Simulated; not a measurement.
# Co(0001) / 5 layers hBN / Co(0001) under bias, part 2 of 4

How does Co(0001) / 5 layers hBN / Co(0001) conduct as the bias rises, and where does the voltage fall?

unnamed code; plane-wave DFT, PBE+D3(BJ), PAW files, collinear spin; relaxation of a short slab with its lowest layers held; PAW set soft_1 (the session's first sound run).

So far: Set-up; Relaxing the junction's middle.

**2. Relaxing the junction's middle (continued)**

The steps of the relaxation:

| step | energy less that of the first step (eV) | largest force component (eV/Å) |
| --- | --- | --- |
| 1 | 0.0000 | 1.3278 |
| 2 | -0.2381 | 0.5126 |
| 3 | -0.2925 | 0.2316 |
| 4 | -0.3045 | 0.0326 |
| 5 | -0.3064 | 0.0056 |
| 6 | -0.3094 | 0.0547 |
| 7 | -0.3112 | 0.0689 |
| 8 | -0.3137 | 0.0683 |
| 9 | -0.3145 | 0.0284 |
| 10 | -0.3145 | 0.0284 |

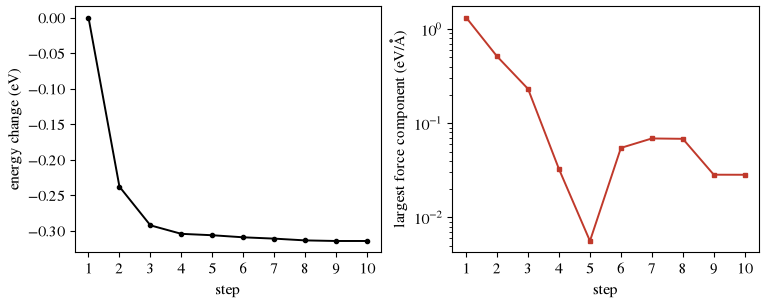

Energy and largest force along the relaxation.

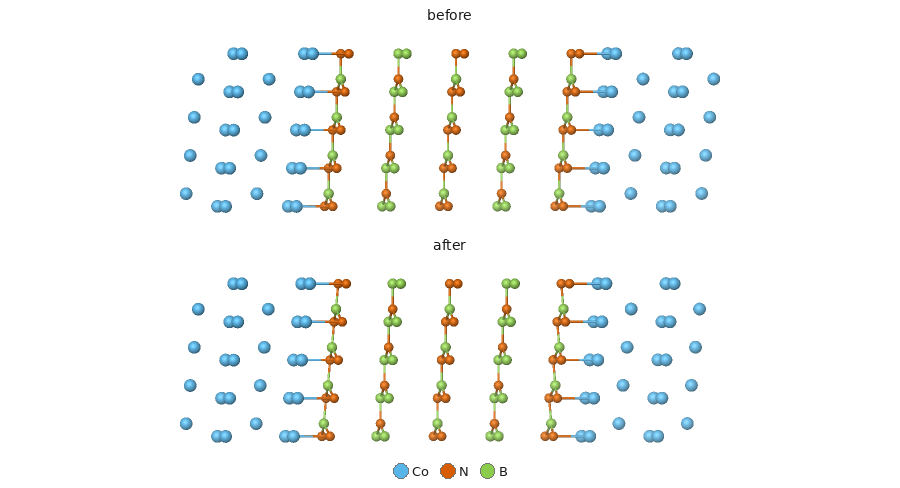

The structure before and after the relaxation, drawn at the same scale. Bonds to atoms that aren't drawn are left out.

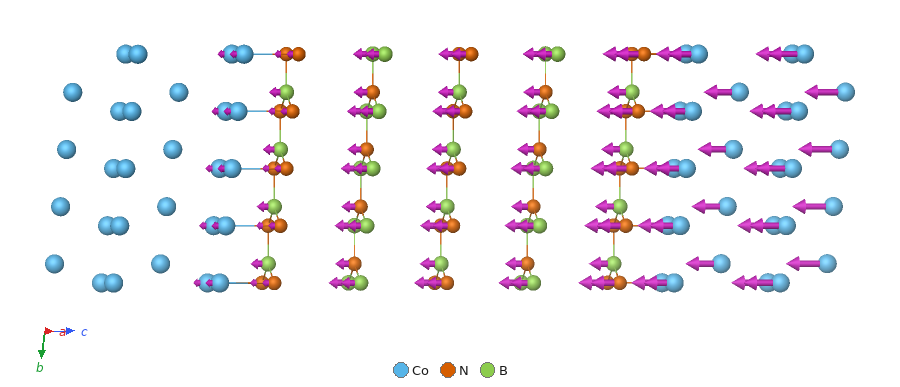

Displacements in the relaxation, exaggerated; the longest in the cell stands for 0.83 Å. Bonds to atoms that aren't drawn are left out. 1×4×1 cells are drawn. Some periodic images of atoms are drawn too.

The atoms that moved most (Å):

| atom | dx | dy | dz | length |
| --- | --- | --- | --- | --- |
| Co18 | 0.000 | 0.000 | -0.825 | 0.825 |
| Co17 | 0.000 | 0.000 | -0.720 | 0.720 |
| Co16 | 0.000 | 0.000 | -0.689 | 0.689 |
| N13 | 0.000 | 0.000 | -0.579 | 0.579 |
| Co15 | 0.000 | 0.000 | -0.568 | 0.568 |
| B14 | 0.000 | 0.000 | -0.456 | 0.456 |
| N11 | 0.000 | 0.000 | -0.407 | 0.407 |
| B12 | 0.000 | 0.000 | -0.407 | 0.407 |

Final coordinates:

```cif
data_structure
_symmetry_space_group_name_H-M 'P 1'
_symmetry_Int_Tables_number 1
_cell_length_a 2.5054
_cell_length_b 2.5054
_cell_length_c 44.7879
_cell_angle_alpha 90.000
_cell_angle_beta 90.000
_cell_angle_gamma 120.000
_cell_volume 243.47
loop_
_atom_site_label
_atom_site_type_symbol
_atom_site_fract_x
_atom_site_fract_y
_atom_site_fract_z
_atom_site_occupancy
Co1 Co 0.33333 0.66667 0.13396 1
Co2 Co 0.00000 0.00000 0.17962 1
Co3 Co 0.33333 0.66667 0.22427 1
Co4 Co 0.00000 0.00000 0.26725 1
N5 N 0.00000 0.00000 0.31438 1
B6 B 0.33333 0.66667 0.31163 1
N7 N 0.33333 0.66667 0.38473 1
B8 B 0.00000 0.00000 0.38472 1
N9 N 0.00000 0.00000 0.45831 1
B10 B 0.33333 0.66667 0.45831 1
N11 N 0.33333 0.66667 0.53176 1
B12 B 0.00000 0.00000 0.53178 1
N13 N 0.00000 0.00000 0.60227 1
B14 B 0.33333 0.66667 0.60503 1
Co15 Co 0.00000 0.00000 0.64943 1
Co16 Co 0.33333 0.66667 0.69238 1
Co17 Co 0.00000 0.00000 0.73732 1
Co18 Co 0.33333 0.66667 0.78063 1
```

This step gave:

| Quantity | Value |
| --- | --- |
| free energy | -43723.0892 eV |
| energy at zero smearing | -43722.9633 eV |
| Fermi energy | 7.957 eV |
| magnetization | 13.00 μB |
| absolute magnetization | 14.47 μB |

The largest force component on a free atom ends at 0.028 eV/Å, under the tolerance of 0.03, after 10 steps.

**3. Under bias**

This step: plane-wave DFT, PBE, PAW files, collinear spin; density and current solved under bias between two reservoirs (Landauer), middle relaxed in a short slab, bulk layers laid on; PAW set soft_1.

System of this step: Co(0001) / 5 layers hBN / Co(0001). The cell holds 35 atoms: 25 Co, 5 N and 5 B. Its edges and angles: a = 2.505 Å, b = 2.505 Å, c = 77.858 Å, α = 90.0°, β = 90.0°, γ = 120.0°. It derives from BN and Co. Regions: left lead, 13 atoms (13 Co); barrier, 10 atoms (5 N and 5 B); right lead, 12 atoms (12 Co). Vacuum lies along c.

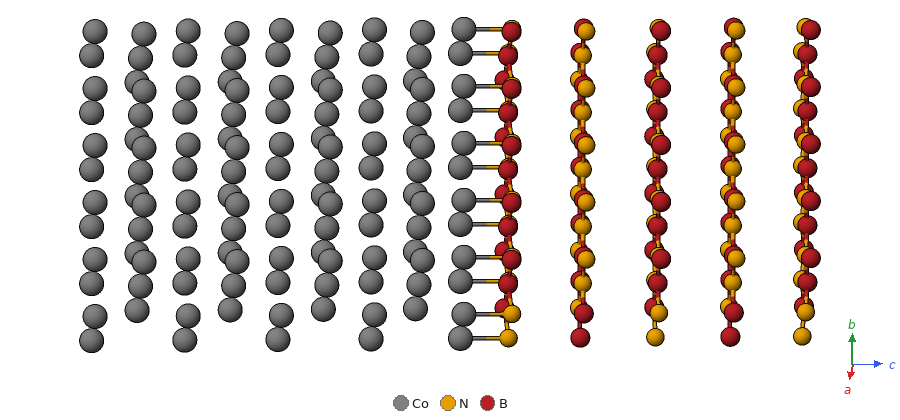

The cell of this step (cobalt grey, nitrogen orange, boron red). Drawn is a stretch of 31 Å of the 64 Å that the atoms span along c, seen along the normal of the bc plane, with neighbouring cells across it.

The input, input.yaml:

```yaml
crystal:
  lattice:
    - [2.5054, 0.0, 0.0]
    - [-1.2527, 2.1697400466, 0.0]
    - [0.0, 0.0, 77.8584060314]
  atoms:
    - { symbol: Co, position: [0.0, 0.0, 0.0899067982], spin: 2.0 }
    - { symbol: Co, position: [0.3333333333, 0.6666666667, 0.1161679318], spin: 2.0 }
    - { symbol: Co, position: [0.0, 0.0, 0.1424290653], spin: 2.0 }
    - { symbol: Co, position: [0.3333333333, 0.6666666667, 0.1686901989], spin: 2.0 }
    - { symbol: Co, position: [0.0, 0.0, 0.1949513325], spin: 2.0 }
    - { symbol: Co, position: [0.3333333333, 0.6666666667, 0.221212466], spin: 2.0 }
    - { symbol: Co, position: [0.0, 0.0, 0.2474735996], spin: 2.0 }
    - { symbol: Co, position: [0.3333333333, 0.6666666667, 0.2737347332], spin: 2.0 }
    - { symbol: Co, position: [0.0, 0.0, 0.2999958667], spin: 2.0 }
    - { symbol: Co, position: [0.3333333333, 0.6666666667, 0.3262570003], spin: 2.0 }
    - { symbol: Co, position: [0.0, 0.0, 0.3525181339], spin: 2.0 }
    - { symbol: Co, position: [0.3333333333, 0.6666666667, 0.3782050242], spin: 2.0 }
    - { symbol: Co, position: [0.0, 0.0, 0.4029314534], spin: 2.0 }
    - { symbol: "N", position: [0.0, 0.0, 0.4300408598] }
    - { symbol: B, position: [0.3333333333, 0.6666666667, 0.428457711] }
    - { symbol: "N", position: [0.3333333333, 0.6666666667, 0.4705098992] }
    - { symbol: B, position: [0.0, 0.0, 0.4705011745] }
    - { symbol: "N", position: [0.0, 0.0, 0.5128341586] }
    - { symbol: B, position: [0.3333333333, 0.6666666667, 0.5128334497] }
    - { symbol: "N", position: [0.3333333333, 0.6666666667, 0.5550906995] }
    - { symbol: B, position: [0.0, 0.0, 0.5551002518] }
    - { symbol: "N", position: [0.0, 0.0, 0.5956508705] }
    - { symbol: B, position: [0.3333333333, 0.6666666667, 0.5972369582] }
    - { symbol: Co, position: [0.0, 0.0, 0.6227746194], spin: 2.0 }
    - { symbol: Co, position: [0.3333333333, 0.6666666667, 0.6474818661], spin: 2.0 }
    - { symbol: Co, position: [0.0, 0.0, 0.6737429997], spin: 2.0 }
    - { symbol: Co, position: [0.3333333333, 0.6666666667, 0.7000041333], spin: 2.0 }
    - { symbol: Co, position: [0.0, 0.0, 0.7262652668], spin: 2.0 }
    - { symbol: Co, position: [0.3333333333, 0.6666666667, 0.7525264004], spin: 2.0 }
    - { symbol: Co, position: [0.0, 0.0, 0.778787534], spin: 2.0 }
    - { symbol: Co, position: [0.3333333333, 0.6666666667, 0.8050486675], spin: 2.0 }
    - { symbol: Co, position: [0.0, 0.0, 0.8313098011], spin: 2.0 }
    - { symbol: Co, position: [0.3333333333, 0.6666666667, 0.8575709347], spin: 2.0 }
    - { symbol: Co, position: [0.0, 0.0, 0.8838320682], spin: 2.0 }
    - { symbol: Co, position: [0.3333333333, 0.6666666667, 0.9100932018], spin: 2.0 }
magnetization:
  spin_polarized: true
kpoints:
  mp_grid: { grid: [9, 9, 1] }
hamiltonian:
  xc: pbe
  pseudopotentials: { kind: paw, paw: { folder: soft_1 } }
scf:
  occupations: { method: fermi_dirac, width: 0.1 }
  max_iter: 80
output:
  current_voltage:
    leads: [[4, 6], [29, 31]]
    bias: [0.25, 0.5, 1.0]
    kmesh: [24, 24]
    de: 0.036
    electrode_ends: [12, 23]
  write_potential: true
  write_density: true
  volumetric_format: npy
  elf: true
```

Run with:

```sh
dft run input.yaml --threads 4 --pin off --max-ram 15360MiB --backend cpu --events-out ev --progress --plain --runs-dir out
```

Numbers of over 12 decimals in the logs are rounded to 6 here.

The log of the run:

```text
[...]
Crystal: 35 atoms, lattice volume = 423.243 Å³
Basis set: ecut = 420 eV, 8235 PW (Γ)
Bands: 309, of which v1, the nominal top of the filled ones, is band 233 counted from 1 (232 counted from 0)
Symmetry: 6 space group operations
[...]
k-points: 12 of 81 (time reversal used)
[...]
Starting moments: Σ|m| = 50 μB on 25 of 35 sites
[...]
SCF iter   1: F=—  HF=-130861.633407 eV  |F-HF|=—  |Δ(HF+E_count)|=         —  Δρ=5.99e-2 (↑4.80e-2 ↓5.99e-2)  dr2=7.19e1  dr2_m=1.01e0  M=43.956 μB ∫|m|=45.830 μB  β_m=0.30  ethr=3.10e-3  ⟨swp⟩=6.2  Hψ=28705  notcnv=0  defer=419
[...]
SCF iter  17: F=-130863.482516 eV  HF=-130863.482516 eV  |F-HF|=9.52e-9  |Δ(HF+E_count)|=   1.85e-9  Δρ=5.33e-7 (↑4.33e-7 ↓5.33e-7)  dr2=1.01e-8  dr2_m=1.84e-10  M=39.492 μB ∫|m|=43.944 μB  ethr=1.72e-11  ⟨swp⟩=11.0  Hψ=34944  notcnv=0
SCF 1 converged in 17 iterations: F = -130863.482516 eV  dr2 = 1.01e-8
[...]
bias +0 V, iteration  1: dr2 1.54e-1 eV, mean Fermi level 12.7997 eV
bias +0 V, iteration  2: dr2 6.57e-2 eV, mean Fermi level 12.8010 eV
bias +0 V, iteration  3: dr2 4.44e-3 eV, mean Fermi level 12.7988 eV
bias +0 V, iteration  4: dr2 2.66e-3 eV, mean Fermi level 12.8041 eV
bias +0 V, iteration  5: dr2 1.90e-3 eV, mean Fermi level 12.7989 eV
bias +0 V, iteration  6: dr2 2.28e-4 eV, mean Fermi level 12.8006 eV
bias +0 V, iteration  7: dr2 5.37e-5 eV, mean Fermi level 12.8003 eV
bias +0 V, iteration  8: dr2 2.18e-5 eV, mean Fermi level 12.8009 eV
bias +0 V, iteration  9: dr2 9.60e-6 eV, mean Fermi level 12.8014 eV
bias +0 V, iteration 10: dr2 4.02e-6 eV, mean Fermi level 12.8014 eV
bias +0 V, iteration 11: dr2 2.77e-6 eV, mean Fermi level 12.8014 eV
bias +0 V, iteration 12: dr2 1.08e-6 eV, mean Fermi level 12.8014 eV
bias +0 V, iteration 13: dr2 1.03e-7 eV, mean Fermi level 12.8014 eV
bias +0 V, iteration 14: dr2 1.90e-8 eV, mean Fermi level 12.8013 eV
bias +0.25 V, iteration  1: dr2 4.25e2 eV, mean Fermi level 12.7951 eV
bias +0.25 V, iteration  2: dr2 1.70e2 eV, mean Fermi level 12.7988 eV
bias +0.25 V, iteration  3: dr2 4.78e-1 eV, mean Fermi level 12.7979 eV
bias +0.25 V, iteration  4: dr2 4.35e-2 eV, mean Fermi level 12.7966 eV
bias +0.25 V, iteration  5: dr2 1.14e-1 eV, mean Fermi level 12.8013 eV
bias +0.25 V, iteration  6: dr2 1.84e-2 eV, mean Fermi level 12.7972 eV
bias +0.25 V, iteration  7: dr2 3.36e-2 eV, mean Fermi level 12.7989 eV
bias +0.25 V, iteration  8: dr2 4.87e-4 eV, mean Fermi level 12.7974 eV
bias +0.25 V, iteration  9: dr2 7.69e-3 eV, mean Fermi level 12.7987 eV
bias +0.25 V, iteration 10: dr2 2.11e-3 eV, mean Fermi level 12.7978 eV
bias +0.25 V, iteration 11: dr2 1.58e-4 eV, mean Fermi level 12.7983 eV
bias +0.25 V, iteration 12: dr2 1.37e-4 eV, mean Fermi level 12.7981 eV
bias +0.25 V, iteration 13: dr2 6.10e-6 eV, mean Fermi level 12.7980 eV
bias +0.25 V, iteration 14: dr2 1.67e-5 eV, mean Fermi level 12.7980 eV
bias +0.25 V, iteration 15: dr2 2.52e-6 eV, mean Fermi level 12.7981 eV
bias +0.25 V, iteration 16: dr2 2.46e-6 eV, mean Fermi level 12.7980 eV
bias +0.25 V, iteration 17: dr2 3.40e-7 eV, mean Fermi level 12.7980 eV
bias +0.25 V, iteration 18: dr2 2.35e-8 eV, mean Fermi level 12.7980 eV
bias +0.5 V, iteration  1: dr2 5.23e-6 eV, mean Fermi level 12.7947 eV
bias +0.5 V, iteration  2: dr2 4.35e-7 eV, mean Fermi level 12.7947 eV
bias +0.5 V, iteration  3: dr2 3.68e-6 eV, mean Fermi level 12.7947 eV
bias +0.5 V, iteration  4: dr2 2.16e-6 eV, mean Fermi level 12.7946 eV
bias +0.5 V, iteration  5: dr2 3.95e-7 eV, mean Fermi level 12.7946 eV
bias +0.5 V, iteration  6: dr2 6.49e-8 eV, mean Fermi level 12.7946 eV
bias +1 V, iteration  1: dr2 4.04e-5 eV, mean Fermi level 12.7879 eV
bias +1 V, iteration  2: dr2 8.88e-5 eV, mean Fermi level 12.7881 eV
bias +1 V, iteration  3: dr2 6.81e-5 eV, mean Fermi level 12.7882 eV
bias +1 V, iteration  4: dr2 1.14e-4 eV, mean Fermi level 12.7882 eV
bias +1 V, iteration  5: dr2 2.43e-5 eV, mean Fermi level 12.7884 eV
bias +1 V, iteration  6: dr2 1.10e-5 eV, mean Fermi level 12.7883 eV
bias +1 V, iteration  7: dr2 5.74e-7 eV, mean Fermi level 12.7884 eV
bias +1 V, iteration  8: dr2 1.89e-7 eV, mean Fermi level 12.7884 eV
bias +1 V, iteration  9: dr2 9.73e-8 eV, mean Fermi level 12.7884 eV
transmission: 636 of 6344 steps passed
transmission: 1276 of 6344 steps passed
[...]
transmission: 6344 of 6344 steps passed
[...]
SCF converged after 17 iterations
Magnetization: 39.4916 μB (252.2458 up, 212.7542 down)
Absolute magnetization: 43.9933 μB (∫|ρ↑−ρ↓|, with the PAW one-centre terms)
[...]
Per-site moments (μB) at R_I (Å): [(1.770663, 1.033141), (1.689211, 1.033141), (1.650475, 1.033141), (1.659122, 1.033141), (1.655069, 1.033141), (1.653151, 1.033141), (1.656565, 1.033141), (1.660628, 1.033141), (1.654626, 1.033141), (1.663885, 1.033141), (1.643617, 1.018140), (1.632317, 0.993310), (1.563883, 0.870662), (0.00704621, 0.598841), (-0.009528, 0.598841), (0.000449049, 0.596679), (-4.213945488688994e-5, 0.5 [...]
Free energy (F): -130863.482516 eV
[...]
Internal energy: -130862.665537 eV  (E = F + TS)
E sigma→0 (E₀):  -130863.074026 eV
Entropy (-TS):   -0.816979 eV (-23.342 meV/atom)
Fermi energy:    12.797082 eV
[...]
--- Band table (eV; the first three rows and the last of 24) ---
  k-point 0 ↑: bands = [... 229 lower, 11.2537, 11.3604, 11.3604, 11.4065, 11.4084, 11.4084, 11.5039, 11.5039, ... 72 higher]
  k-point 1 ↑: bands = [... 229 lower, 11.0557, 11.1465, 11.1700, 11.1730, 11.2103, 11.2754, 11.3155, 11.3223, ... 72 higher]
  k-point 2 ↑: bands = [... 229 lower, 11.1895, 11.1952, 11.2168, 11.2490, 11.2745, 11.3535, 11.3718, 11.3931, ... 72 higher]
  k-point 11 ↓: bands = [... 229 lower, 13.7275, 13.7370, 13.7401, 13.7532, 13.7555, 13.7568, 13.7781, 13.7835, ... 72 higher]
--- Current–voltage curve ---
  leads      : [4, 6] from 7.00 to 27.45 and [29, 31] from 50.41 to 70.86 Å, reservoirs outside 20.01 and 57.85
  electrodes : end at 31.37 and 48.49 Å
  density    : 338 bands, filled at a thermal energy of 1.000e-1 eV; current at 300 K
  bias (V)   current (A)   every other point   every other energy   edges, levels   drop (V)   electrons moved   misfit (meV)   iterations
        +0      0.0000e0            0.0000e0             0.0000e0        0.0000e0     +0.000            0.00e0           21.1   14
     +0.25    1.4002e-11          1.4126e-11           1.4002e-11      5.1518e-12     +0.250           1.04e-3           20.9   18
      +0.5    2.7240e-11          2.7586e-11           2.7273e-11      8.5522e-12     +0.499           2.07e-3           21.0   6
        +1    5.2491e-11          5.2096e-11           5.2569e-11       1.3441e-9     +0.998           4.15e-3           21.2   9
  At 0 V the conductance is 5.7448e-11 S, 1.0568e9 S/m².
```

It took 27 min on 4 threads of Intel Xeon Platinum 8488C (Sapphire Rapids), shared host; peak memory 5.8 GiB.

Reading the cycles: dr2 is the Hartree energy of the density residual (eV), the measure of convergence; HF is the Harris–Foulkes estimate of the energy, which meets the free energy F at convergence.

This step gave:

```yaml
free_energy: -130863.4825 eV
energy_at_zero_smearing: -130863.0740 eV
fermi_energy: 12.80 eV
magnetization: 39.49 μB
absolute_magnetization: 43.99 μB
conductance_at_0_v: 1.06e9 S/m²
conductance_at_0_v_per_cell: 7.41e-7 G₀
current_at_0p25_v: 1.40e-11 A
voltage_drop_at_0p25_v: 0.2496 V
current_at_0p5_v: 2.72e-11 A
voltage_drop_at_0p5_v: 0.4991 V
current_at_1_v: 5.25e-11 A
voltage_drop_at_1_v: 0.9983 V
cell_area: 5.436 Å²
i_v_at_the_lowest_positive_bias_per_cell: 7.23e-7 G₀
```

Cell area 5.436 Å². Table of current through one cell by bias:

| bias (V) | I (pA) | current ampere up (pA) | current_ampere down (pA) |
| --- | --- | --- | --- |
| 0.000 | 0 | 0 | 0 |
| 0.250 | 14.0 | 12.1 | 1.87 |
| 0.500 | 27.2 | 23.7 | 3.53 |
| 1.000 | 52.5 | 42.7 | 9.79 |

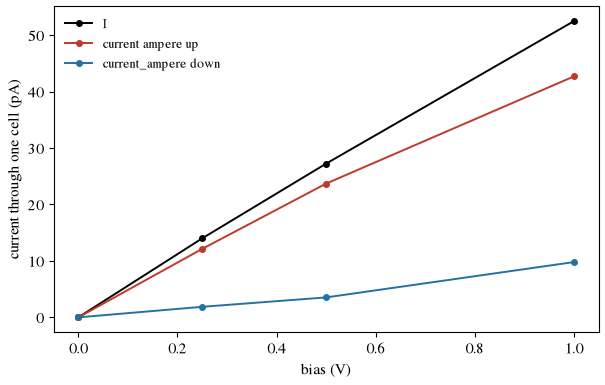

Current through one cell, plotted against bias.

Curves for up to five of the biases; the window between the two Fermi levels is ±V/2. Table of transmission per spin, zone mean, spin up by energy, zero at the mean Fermi level; read off at these points:

| energy (eV) | 0 V | 0.25 V | 0.5 V | 1 V |
| --- | --- | --- | --- | --- |
| -0.7 | - | - | - | 6.4e-7 |
| -0.6 | - | - | - | 5.3e-7 |
| -0.5 | - | - | 9.8e-7 | 9.2e-7 |
| -0.4 | - | - | 1.1e-6 | 8.7e-7 |
| -0.3 | - | 1.2e-6 | 1.2e-6 | 1.1e-6 |
| -0.2 | 1.3e-6 | 1.2e-6 | 1.2e-6 | 1.0e-6 |
| -0.1 | 1.3e-6 | 1.2e-6 | 1.2e-6 | 1.1e-6 |
| 0.0 | 1.3e-6 | 1.3e-6 | 1.2e-6 | 1.1e-6 |
| 0.1 | 1.3e-6 | 1.3e-6 | 1.2e-6 | 1.1e-6 |
| 0.2 | 1.3e-6 | 1.3e-6 | 1.3e-6 | 1.2e-6 |
| 0.3 | - | 1.3e-6 | 1.3e-6 | 1.2e-6 |
| 0.4 | - | - | 1.3e-6 | 1.2e-6 |
| 0.5 | - | - | 1.3e-6 | 1.2e-6 |
| 0.6 | - | - | - | 1.3e-6 |
| 0.7 | - | - | - | 1.3e-6 |

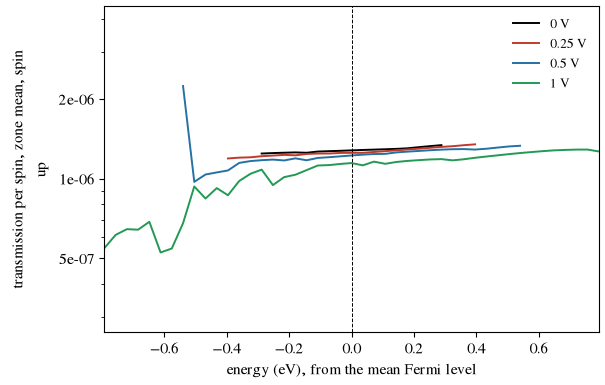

Transmission per spin, zone mean, spin up against energy.

Curves for up to five of the biases; the window between the two Fermi levels is ±V/2. The transmission per spin, zone mean, spin down by energy, zero at the mean Fermi level; read off at these points:

| energy (eV) | 0 V | 0.25 V | 0.5 V | 1 V |
| --- | --- | --- | --- | --- |
| -0.70 | - | - | - | 7.9e-8 |
| -0.60 | - | - | - | 1.2e-7 |
| -0.50 | - | - | 9.1e-8 | 1.3e-7 |
| -0.40 | - | - | 1.2e-7 | 1.5e-7 |
| -0.30 | - | 1.3e-7 | 9.6e-8 | 2.6e-7 |
| -0.22 | 3.4e-7 | 9.9e-8 | 7.2e-8 | 1.6e-7 |
| -0.20 | 2.9e-7 | 1.0e-7 | 8.7e-8 | 1.6e-7 |
| -0.10 | 2.1e-7 | 1.8e-7 | 9.6e-8 | 1.7e-7 |
| -0.07 | 2.3e-7 | 2.0e-7 | 1.3e-7 | 2.1e-7 |
| 0.00 | 2.1e-7 | 2.0e-7 | 2.0e-7 | 7.7e-8 |
| 0.10 | 2.3e-7 | 2.3e-7 | 2.4e-7 | 1.6e-7 |
| 0.14 | 3.1e-7 | 2.2e-7 | 2.4e-7 | 1.0e-7 |
| 0.20 | 2.9e-7 | 2.7e-7 | 2.8e-7 | 1.9e-7 |
| 0.30 | - | 3.9e-7 | 3.5e-7 | 4.3e-7 |
| 0.40 | - | - | 5.2e-7 | 5.1e-7 |
| 0.43 | - | - | 5.3e-7 | 5.7e-7 |
| 0.50 | - | - | 4.4e-7 | 6.4e-7 |
| 0.60 | - | - | - | 8.9e-7 |
| 0.70 | - | - | - | 1.2e-6 |

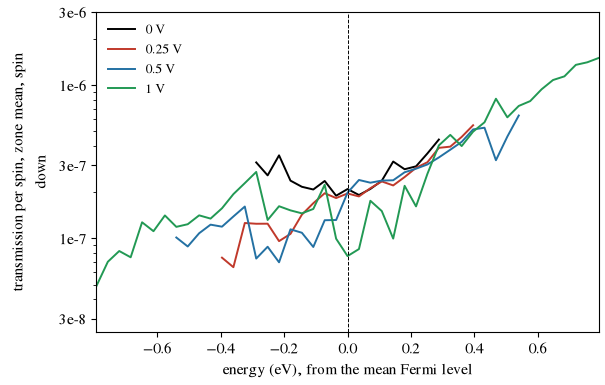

Transmission per spin, zone mean, spin down, plotted against energy.

[end of part 2 of 4]

[Logs are printed without paths, hosts, clocks, repeated set-up lines and the standing remarks that a program may print on its own settings, such as how far it seeks lower states.]

[Hosts, paths, dates, database ids (printed as entryN), source tags and the programs' standing remarks are cut or masked in the printed files.]
